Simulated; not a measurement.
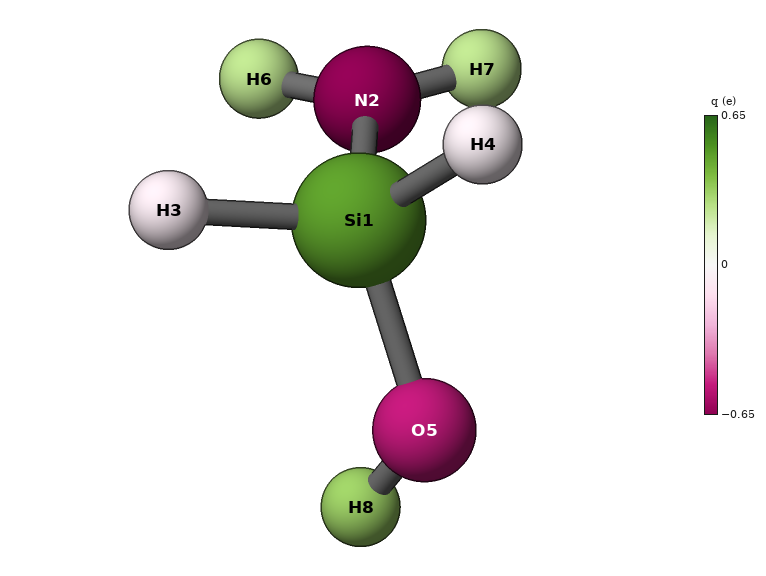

Atoms are coloured by their Mulliken charges. Computed geometry: PBE0-D4/def2-TZVP optimisation. Level of theory: RKS PBE0-D4/def2-TZVP.

### Which atom carries the highest charge (most positive or least negative)?

Si1 (0.47 e).

### And the lowest?

N2 (−0.64 e).

List the Mulliken charges.

```tsv
atom	value (e)
Si1	0.47
N2	−0.64
H3	−0.07
H4	−0.05
O5	−0.52
H6	0.24
H7	0.24
H8	0.32
```

Mulliken values depend strongly on the basis set and can even reverse the polarity of a bond.

The PBE0-D4/def2-TZVP vibrational analysis behind this (8 atoms in its input) took 26 s (wall time) on 4 threads of Arm Neoverse V2. The host was shared, and the program was a development build.
